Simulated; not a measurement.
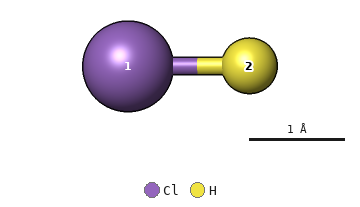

The structure as given in the input (ball-and-stick view, seen on its broad side; atoms are numbered from 1 in the order of the input). Bond lengths as drawn: Cl–H 1.28 Å.

HCl: geometry relaxation

System: HCl, SMILES Cl.
Method: r2SCAN/def2-SVP, RKS.

The geometry comes from this level: PBE0-D4/def2-TZVP. Figures and captions count atoms from 1; the log counts them from 0 in places.

What the program printed:
```
The last accepted step is kept in runs//last_step.txt (removed where the run ends without a failure and the disk answers)
Functional definition: r2SCAN
  name "r2SCAN"
  parameter k0 = 0.174
  parameter k1 = 0.065
  parameter a1 = 4.9479
  exchange = r2scan_x(k0 = k0, k1 = k1, a1 = a1)
  correlation = r2scan_c
253 factors; their error is unknown
mean field evaluation 1: about -12534.1164 eV, gradient 7.7e0 eV
mean field evaluation 2: about -12534.1683 eV, gradient 6.3e0 eV
mean field evaluation 4: about -12534.2564 eV, gradient 2.0e-1 eV
mean field evaluation 8: about -12534.2419 eV, gradient 2.3e-3 eV
mean field -12534.24185263 eV, -460.6248920698 hartree, gradient 1.4e-5 eV, S^2 0.000000; 0 other end points of the search recorded, 0 dependent functions left out
the calculation of the forces begins
reference -12534.24185634 eV, -460.6248922063 hartree; 9, 9 occupied and 14, 14 virtual orbitals, 253 factors
relax step   1: F+E_penalty+E_count = -12534.24185263 eV  Δ(F+E_penalty+E_count) = +0.000e0 eV  max|allowed force component| = 1.908e-1 eV/Å  Δτ_max = 0.0000 Å  (22 SCF iters, accepted)
these checks for a lower state are left out or cut short: starts, cluster_reference, orbital_swaps, neighbouring_geometries, increment
253 factors; their error is unknown
mean field evaluation 16: about -12534.2425 eV, gradient 2.2e-5 eV
mean field -12534.24248721 eV, -460.6249153903 hartree, gradient 5.6e-5 eV, S^2 0.000000; 0 other end points of the search recorded, 0 dependent functions left out
the calculation of the forces begins
reference -12534.24249093 eV, -460.6249155270 hartree; 9, 9 occupied and 14, 14 virtual orbitals, 253 factors
relax step   2: F+E_penalty+E_count = -12534.24248721 eV  Δ(F+E_penalty+E_count) = -6.346e-4 eV  max|allowed force component| = 7.446e-2 eV/Å  Δτ_max = 0.0020 Å  (24 SCF iters, accepted)
these checks for a lower state are left out or cut short: starts, cluster_reference, orbital_swaps, neighbouring_geometries, increment
253 factors; their error is unknown
mean field -12534.24260320 eV, -460.6249196529 hartree, gradient 5.4e-5 eV, S^2 0.000000; 0 other end points of the search recorded, 0 dependent functions left out
the calculation of the forces begins
reference -12534.24260692 eV, -460.6249197896 hartree; 9, 9 occupied and 14, 14 virtual orbitals, 253 factors
relax step   3: F+E_penalty+E_count = -12534.24260320 eV  Δ(F+E_penalty+E_count) = -1.160e-4 eV  max|allowed force component| = 8.185e-4 eV/Å  Δτ_max = 0.0013 Å  (23 SCF iters, accepted)
253 factors; their error is unknown
mean field evaluation 32: about -12534.2426 eV, gradient 3.5e-2 eV
```

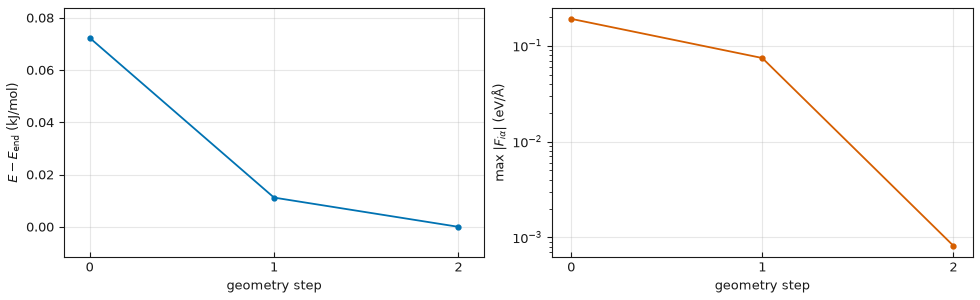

Progress of the relaxation, step by step (the first geometry is step 0 here and step 1 in the log). No atom moves by more than 0.005 Å after the best rigid fit. Among the contacts that change: Cl1–H2 1.279 → 1.286 Å. The energy falls by 0.07 kJ/mol in 2 geometry steps. The largest force component goes from 0.19 to 0.00082 eV/Å. (Atoms are counted from 1 in the order of the input.)

```
mean field -12534.24260320 eV, -460.6249196529 hartree, gradient 5.4e-5 eV, S^2 0.000000; 1 other end points of the search recorded, 0 dependent functions left out
the calculation of the forces begins
reference -12534.24260692 eV, -460.6249197896 hartree; 9, 9 occupied and 14, 14 virtual orbitals, 253 factors
Total energy: -12534.24260692 eV, -460.6249197896 hartree
Atom 0 at     0.548873    -0.179439     0.282278 Å, force     0.000818    -0.000268     0.000421 eV/Å
Atom 1 at    -0.548873     0.179439    -0.282278 Å, force    -0.000818     0.000268    -0.000421 eV/Å
Dipole moment:    -0.250638     0.081939    -0.128900 e Å
```

Trajectory as extended XYZ (Å, eV, eV/Å), 3 frames, from step=1 to step=3:
```
2
Properties=species:S:1:pos:R:3:forces:R:3 step=1 energy=-12534.24185
Cl    0.5460   -0.1785    0.2808    0.1908  -0.0624   0.0981
H    -0.5460    0.1785   -0.2808   -0.1908   0.0624  -0.0981
2
Properties=species:S:1:pos:R:3:forces:R:3 step=2 energy=-12534.24249
Cl    0.5477   -0.1791    0.2817    0.0745  -0.0243   0.0383
H    -0.5477    0.1791   -0.2817   -0.0745   0.0243  -0.0383
2
Properties=species:S:1:pos:R:3:forces:R:3 step=3 energy=-12534.24260
Cl    0.5489   -0.1794    0.2823    0.0008  -0.0003   0.0004
H    -0.5489    0.1794   -0.2823   -0.0008   0.0003  -0.0004
```

The run was set up as follows.

Input:
```yaml
crystal:
  periodic: [false, false, false]
  atoms:
    - symbol: Cl
      position_ang: [0.546000, -0.178500, 0.280800]
    - symbol: H
      position_ang: [-0.546000, 0.178500, -0.280800]
basis:
  gaussian: {orbitals: def2-SVP}
total_charge: 0
magnetization: {spin_polarized: false}
hamiltonian: {xc: {name: r2SCAN}}
relax: {}
```

Launch command:
```bash
dft run input.yaml --threads 1 --pin off --max-ram 3480MiB --events-out events.jsonl --progress --plain --runs-dir runs
```

Results in brief:

- outcome: converged
- total energy: −460.624920 hartree
- basis functions: 23
- largest force: 0.001 eV/Å
- SCF solution under orbital rotations: stable
- dipole moment: 1.41 D
- hardware: 1 thread of Arm Neoverse V1, 24 GiB of memory available, shared host
- wall time: 1.9 s
- peak memory: 0.082 GiB
